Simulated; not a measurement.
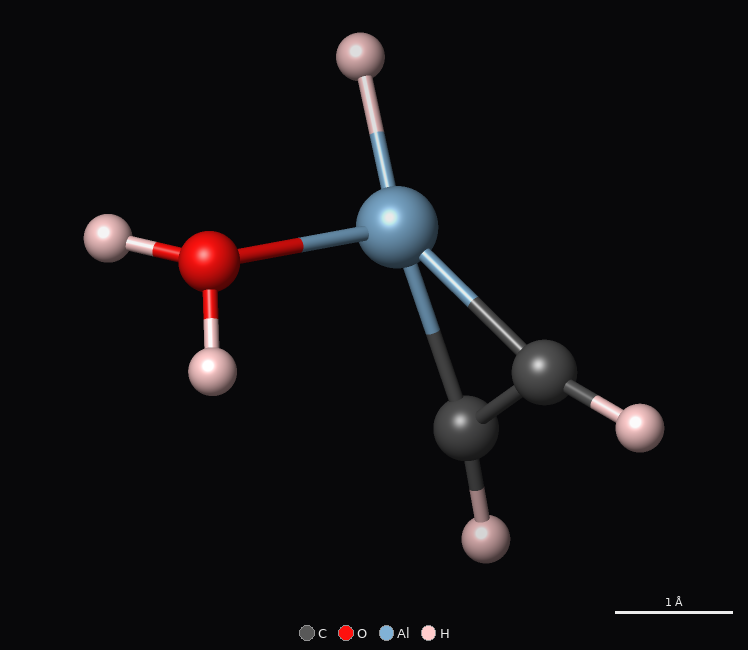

The picture shows a molecular structure as a ball-and-stick model. Every bond is drawn as one stick, whatever its order.

The geometry was computed by an optimisation with PBE0-D4/def2-TZVP. No frequency run is at hand to confirm it as a minimum.

> Count the atoms of each element.

C2H5AlO, 9 atoms: 2 carbon, 5 hydrogen, 1 aluminium and 1 oxygen.

> How many bonds of each kind are drawn?

2 C–H, 2 C–Al, 2 O–H, 1 C–C, 1 Al–H, 1 Al–O. Sticks follow a distance rule.

The parts below concern this one geometry. Atoms keep their numbers from picture to picture.

Electronic properties

No frequency run is at hand to confirm it as a minimum. Properties computed with RKS PBE0-D4/def2-TZVPP.

Predict the main results.

- HOMO energy (Kohn–Sham orbital): −5.67 eV
- LUMO energy (Kohn–Sham orbital): −0.47 eV
- HOMO–LUMO gap: 5.20 eV
- dispersion correction: −12.4 kJ/mol

Dipole moment

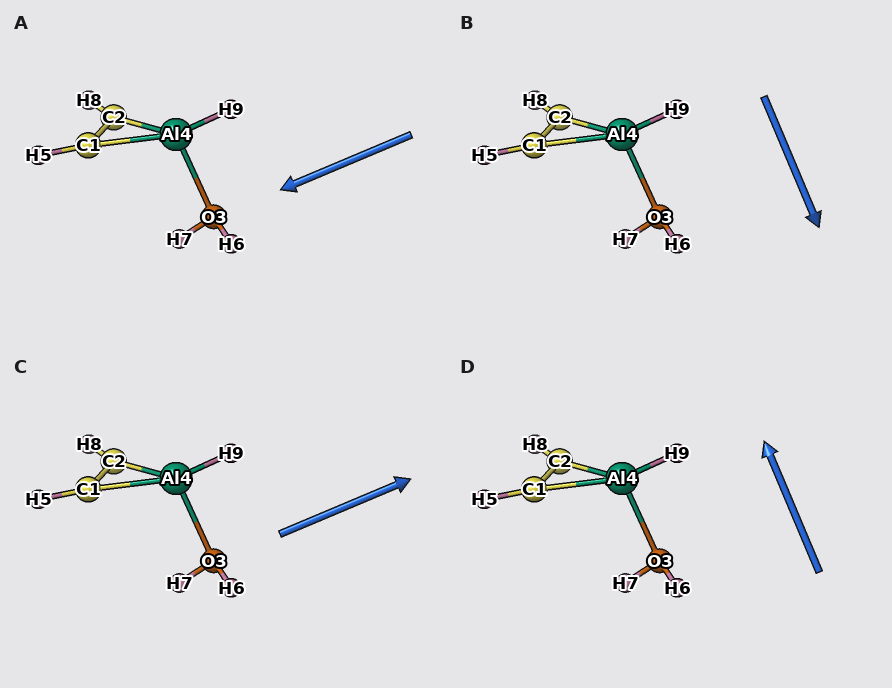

The same molecule four times, each with an arrow. No frequency run is at hand to confirm it as a minimum. Method: RKS PBE0-D4/def2-TZVP.

> Which arrow points along the dipole moment, from the negative to the positive end?

B. The dipole moment is 4.70 D; it points from the side of H8 to the side of H6 (the outermost atoms at the two ends).

Charges

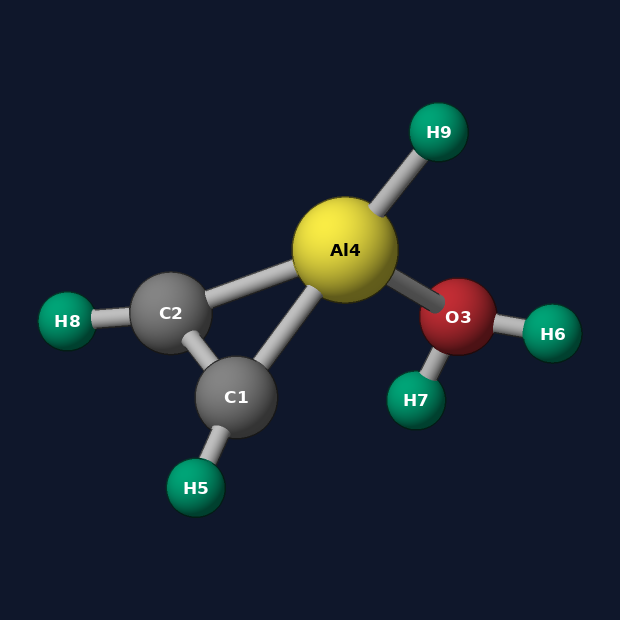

The questions are on Mulliken charges. No frequency run is at hand to confirm it as a minimum. Properties computed with RKS PBE0-D4/def2-TZVP.

List the Mulliken charges.

| atom | value (e) |
| --- | --- |
| C1 | −0.33 |
| C2 | −0.29 |
| O3 | −0.48 |
| Al4 | 0.27 |
| H5 | 0.10 |
| H6 | 0.36 |
| H7 | 0.38 |
| H8 | 0.10 |
| H9 | −0.12 |

Mulliken values depend strongly on the basis set and can even reverse the polarity of a bond.

Wall times with 9 atoms in the input: PBE0-D4/def2-TZVPP, 2.5 s; PBE0-D4/def2-TZVP, 58 s. They ran on 2 threads of Arm Neoverse V2. Launch command: `dft run in.yaml --threads 2 --pin off --events-out ev --progress --plain --max-ram 4352MiB`. Each time covers all that its run computed. The hosts were shared, so the times are rough. The program was a development build.
